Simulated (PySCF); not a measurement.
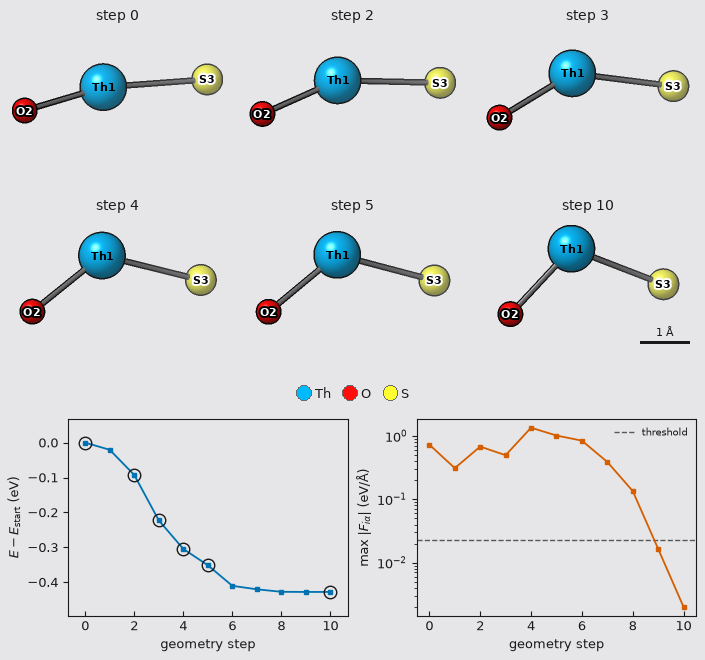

Frames of a relaxation of ThSO, marked on the history of the run. A ball-and-stick model, seen at a tilt.

The start is a saddle point found before, displaced along its imaginary mode.

These are results of RKS TPSS, Th Stuttgart RSC 1997 with ECP60, O def2-SVP, S def2-SVP; non-relativistic Hamiltonian with scalar-relativistic core potentials; density fitting in PySCF 2.14.0, not measurements. Settings: symmetry kept (Cs).

Q: Describe the path.

A: Th1 moves most after the best rigid fit: 0.61 Å. By element the largest moves are Th 0.61 Å, O 0.51 Å, S 0.43 Å. Among the contacts that change: Th1–S3 2.501 → 2.456 Å, Th1–O2 1.896 → 1.878 Å. Bond angles that change, for instance: O2–Th1–S3 168.7° → 115.1°. The energy falls by 0.428 eV in 10 geometry steps. The largest force component goes from 0.73 to 0.002 eV/Å. From step 0 to 2: Th1 moves most (0.15 Å), energy −0.093 eV. From step 2 to 3: Th1 moves most (0.15 Å), energy −0.130 eV. From step 3 to 4: Th1 moves most (0.17 Å), energy −0.082 eV. From step 4 to 5: S3 moves most (0.04 Å), energy −0.047 eV. From step 5 to 10: O2 moves most (0.18 Å), energy −0.077 eV.

| step | E − E(0), eV | largest force component, eV/Å |
| --- | --- | --- |
| 0 | 0.0000 | 0.7322 |
| 1 | -0.0205 | 0.3113 |
| 2 | -0.0926 | 0.6813 |
| 3 | -0.2228 | 0.4987 |
| 4 | -0.3047 | 1.3550 |
| 5 | -0.3515 | 1.0195 |
| 6 | -0.4105 | 0.8462 |
| 7 | -0.4204 | 0.3905 |
| 8 | -0.4276 | 0.1356 |
| 9 | -0.4280 | 0.0165 |
| 10 | -0.4280 | 0.0020 |

Cost: the PySCF run behind this (3 atoms in its input) needed 2.3 min on 2 threads of Intel Xeon Platinum 8259CL (Skylake/Cascade Lake). The host was shared with other jobs, which can slow a run.
